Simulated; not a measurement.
**Single-point calculation, with input and output: B3N2**

System: B3N2 (10 atoms in the cell).
Method: DFT PBE, scalar-relativistic, plane waves, PAW, no spin polarisation.

The structure was made by a generator, so it may or may not be a known phase. Figures and captions count atoms from 1; the log counts them from 0 in places.

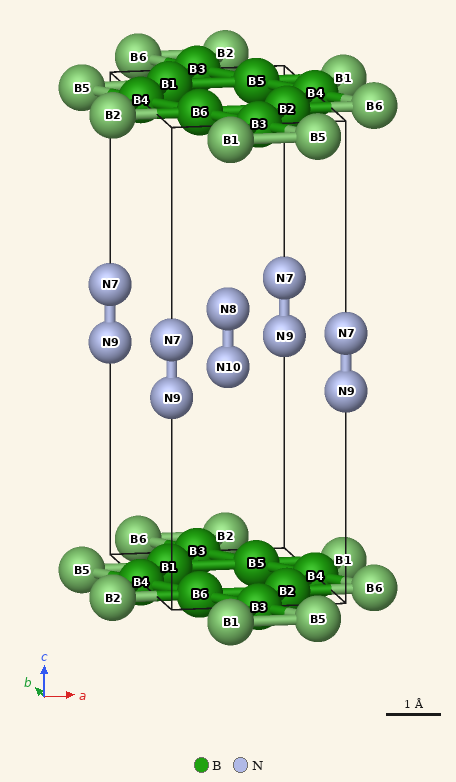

**Figure 1.** The structure (ball-and-stick view of the cell of the calculation, seen slightly off an axis; neighbours outside the cell are drawn fainter; atoms are numbered from 1 in the order of the input). An atom can appear more than once, as a periodic image.

**The input**
```yaml
crystal:
  lattice:
    - [1.6680779532, -2.889195766, 0.0]
    - [-5.0042338598, -2.889195766, 0.0]
    - [0.0, 0.0, -9.2018840875]
  atoms:
    - { symbol: B, position: [0.25, 0.75, 0.0] }
    - { symbol: B, position: [0.75, 0.25, 0.0] }
    - { symbol: B, position: [0.5, 1.0, 0.0] }
    - { symbol: B, position: [0.0, 0.5, 0.0] }
    - { symbol: B, position: [0.75, 0.75, 0.0] }
    - { symbol: B, position: [0.25, 0.25, 0.0] }
    - { symbol: "N", position: [0.0, 0.0, 0.55987507] }
    - { symbol: "N", position: [0.5, 0.5, 0.55987507] }
    - { symbol: "N", position: [0.0, 0.0, 0.44012493] }
    - { symbol: "N", position: [0.5, 0.5, 0.44012493] }
basis:
  ecutwfc: 420
kpoints:
  mp_grid: { grid: [6, 4, 4] }
hamiltonian:
  xc: pbe
scf:
  occupations: { method: gaussian, width: 0.2 }
  lower_state_search: "off"
output:
  forces: true
  stress: true
  eigenvalues: true
```

Run as:
```bash
dft run input.yaml --threads 1 --pin off --max-ram 2560MiB --backend cpu --events-out ev --progress --plain --runs-dir out
```

**Output**
```
Engine: dft, x86_64-unknown-linux-gnu
Pseudopotentials: kind: paw
Pseudopotential: B, paw, valence charge 3, recommended cutoff 420 eV (normal), B.paw
Pseudopotential: N, paw, valence charge 5, recommended cutoff 420 eV (normal), N.paw
Functional definition: PBE
  parameter kappa = 0.804
  parameter beta = 0.06672455060314922
  exchange = pbe_x(kappa = kappa, mu = beta*pi^2/3)
  correlation = pbe_c(beta = beta)
Crystal: 10 atoms, lattice volume = 177.390 Å³
Basis set: ecut = 420 eV, 3475 PW (Γ), exchange–correlation on 48×80×128 points (8 copies of the dense FFT grid, shifted against one another)
Bands: 29, of which v1, the nominal top of the filled ones, is band 19 counted from 1 (18 counted from 0)
Symmetry: 16 space group operations
Space group: P6/mmm (ITA 191), of the structure as read, at distance tolerance 5.6e-5 Å
k-points: 36 of 96
Non-local potential: B, projectors of the file, l = 0: 2, l = 1: 2, l = 2: 1
Non-local potential: N, projectors of the file, l = 0: 2, l = 1: 2, l = 2: 1
PAW form: soft (Blöchl's): semilocal exchange-correlation on the pseudo side does not see the compensation charge
PAW one-centre angular grid: B, 110 points (default); XC on 64 Gauss nodes
PAW one-centre angular grid: N, 110 points (default); XC on 64 Gauss nodes
Initial density: superposition of atomic densities (neutral atoms: chi_scale 0, normalization atom), corrected by the library's trained network
Initial wavefunctions: pseudopotential atomic-orbital guess
Functional: x = pbe(κ = 0.804, μ = 0.2195149727645171), c = pbe(β = 0.06672455060314922)
SCF iter   1: F=—  HF=-2465.993807 eV  |F-HF|=—  |Δ(HF+E_count)|=         —  Δρ=8.51e-3  dr2=1.03e-1  ethr=1.77e-3  ⟨swp⟩=5.9  Hψ=5067  notcnv=0
preconditioner: auto → LDOS  [insulator: Δε(μ)=0.303 eV  Ē_g=9.853 eV  σ=0.200 eV  W_gap=0.61  n_scr=22 (ndim 8)  ℏωp=16.3 eV  f_vac=0.222  D(μ)=1.67/eV (n_scr^D=8)  ε∞_Penn≈3.7  β→1.0]
SCF iter   2: F=—  HF=-2465.974414 eV  |F-HF|=—  |Δ(HF+E_count)|=   1.94e-2  Δρ=2.89e-3  dr2=1.35e-2  ethr=2.71e-4  ⟨swp⟩=2.0  Hψ=2084  notcnv=0  defer=32
SCF iter   3: F=—  HF=-2465.970916 eV  |F-HF|=—  |Δ(HF+E_count)|=   3.50e-3  Δρ=1.07e-3  dr2=1.80e-3  ethr=3.56e-5  ⟨swp⟩=2.0  Hψ=1459  notcnv=0  defer=12
automatic band count: iteration 3 solves 26 bands in place of 29: the levels show a gap, and the empty bands left out lie too high to hold charge; the band table lists the bands solved (type scf.n_extra_bands for more)
SCF iter   4: F=—  HF=-2465.970239 eV  |F-HF|=—  |Δ(HF+E_count)|=   6.76e-4  Δρ=1.98e-4  dr2=3.01e-5  ethr=4.75e-6  ⟨swp⟩=2.0  Hψ=1754  notcnv=0  defer=4
SCF iter   5: F=—  HF=-2465.970114 eV  |F-HF|=—  |Δ(HF+E_count)|=   1.25e-4  Δρ=4.38e-5  dr2=1.37e-6  ethr=7.91e-8  ⟨swp⟩=2.0  Hψ=1438  notcnv=0
automatic band count: iteration 5 solves 25 bands in place of 26: the levels show a gap, and the empty bands left out lie too high to hold charge; the band table lists the bands solved (type scf.n_extra_bands for more)
SCF iter   6: F=-2465.970115 eV  HF=-2465.970115 eV  |F-HF|=3.50e-9  |Δ(HF+E_count)|=   7.56e-7  Δρ=6.32e-6  dr2=3.93e-8  ethr=2.63e-10  ⟨swp⟩=8.2  Hψ=4744  notcnv=0
SCF 1 converged in 6 iterations: F = -2465.970115 eV  dr2 = 3.93e-8
  greatest PAW one-centre occupation: 0.857 electrons in one spin orbital (limit 2), on the N atom at site 9 (counted from 0), in its partial waves of l = 0
```

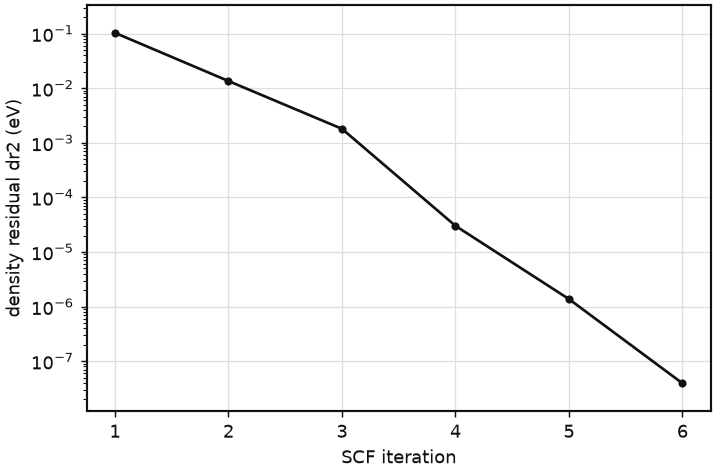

**Figure 2.** Convergence of the self-consistent field: density residual dr2 against the SCF iteration. The residual falls at every step.

```
SCF converged after 6 iterations
Free energy (F): -2465.970115 eV
Harris-Foulkes:  -2465.970115 eV  (|F-HF|=3.50e-9)
Internal energy: -2465.936617 eV  (E = F + TS)
E sigma→0 (E₀):  -2465.953366 eV
Entropy (-TS):   -0.033499 eV (-3.350 meV/atom)
Fermi energy:    0.389539 eV
--- Per-component energies (eV) ---
  E_band       = -279.959904
  E_kinetic    = 785.593984
  E_local      = -2150.020205  (includes V_loc(G=0)·N_el)
  E_nonlocal   = 264.033980
  E_hartree    = 712.726674
  E_xc         = -416.892424
  E_vxc        = -511.515548  (∫ρ·V_xc dr)
  E_paw        = -981.320756  (= ΣΔE_a)
  E_vpaw       = -93.508332  (= ΣTr[D̂ρ^β])
  E_aug_tail   = 0.000338  (compensation charges beyond the density's cutoff)
  E_ewald      = -680.058208
  E_smearing   = -0.033499  (= −TS)
  E_closure    = 0.000000  (closes the sum)
  Σ components = -2465.970115   (vs F -2465.970115, Δ=0.00e0)
--- Forces (eV/Å), atoms counted from 1 ---
  atom   1  B      0.00000000     0.00000000     0.00000000
  atom   2  B      0.00000000    -0.00000000     0.00000000
  atom   3  B      0.00000000     0.00000000    -0.00000000
  atom   4  B      0.00000000     0.00000000    -0.00000000
  atom   5  B      0.00000000     0.00000000     0.00000000
  atom   6  B      0.00000000     0.00000000     0.00000000
  atom   7  N     -0.00000000    -0.00000000    -0.00440680
  atom   8  N     -0.00000000    -0.00000000    -0.00440680
  atom   9  N      0.00000000    -0.00000000     0.00440680
  atom  10  N      0.00000000    -0.00000000     0.00440680
  max |Σ_I F_I| component: 2.17e-19 eV/Å
--- Stress (GPa, compression-positive) ---
       -0.179086       0.311958       0.000000
        0.311958      -0.539303      -0.000000
        0.000000      -0.000000       0.040145
  P = ⅓ Tr σ = -0.2261 GPa (-2.261 kbar)
--- Band table (eV; the first three rows and the last of 36) ---
  k-point 0: bands = ["-22.7957", "-22.6492", "-11.8041", "-9.4875", "-8.5019", "-8.3363", "-7.9012", "-6.7947", "-5.8491", "-5.8105", "-5.5537", "-5.5537", "-5.1818", "-4.5728", "-3.3962", "-3.2187", "-0.3916", "-0.3542", "-0.0163", "-0.0086", "1.8865", "2.6463", "4.0012", "4.3100", "4.3100"]
  k-point 1: bands = ["-22.7957", "-22.6492", "-11.8043", "-9.4874", "-8.5028", "-8.3340", "-7.8999", "-6.7951", "-5.8491", "-5.8105", "-5.5537", "-5.5536", "-5.1956", "-4.5735", "-3.3794", "-3.2196", "-0.3917", "-0.3486", "-0.0164", "-0.0086", "1.8909", "2.6262", "4.0020", "4.3097", "4.3098"]
  k-point 2: bands = ["-22.7959", "-22.6492", "-11.8045", "-9.4874", "-8.5036", "-8.3317", "-7.8986", "-6.7952", "-5.8493", "-5.8103", "-5.5538", "-5.5537", "-5.2089", "-4.5743", "-3.3626", "-3.2203", "-0.3918", "-0.3430", "-0.0165", "-0.0087", "1.8952", "2.6060", "4.0026", "4.3096", "4.3097"]
  k-point 35: bands = ["-22.6492", "-22.6492", "-9.4899", "-9.4899", "-8.4991", "-8.4991", "-7.8986", "-7.8986", "-6.7952", "-6.7952", "-5.8103", "-5.8103", "-4.5743", "-4.5743", "-3.2274", "-3.2274", "-0.3874", "-0.3874", "-0.3472", "-0.3472", "1.9026", "1.9026", "2.6060", "2.6060", "4.0027"]
```

**Key numbers**

- outcome: converged
- space group (tolerance 0.01 Å): P6/mmm (191)
- electrons treated: 38
- free energy: −2465.9701 eV
- Fermi energy: 0.390 eV
- gap on the k-point mesh: none (metallic)
- pressure: −0.23 GPa
- largest force (length of the vector): 0.004 eV/Å
- hardware: 1 thread of Intel Xeon @ 2.50GHz (Skylake/Cascade Lake), 189 GiB of memory available, shared host
- wall time: 16 s
- peak memory: 0.46 GiB
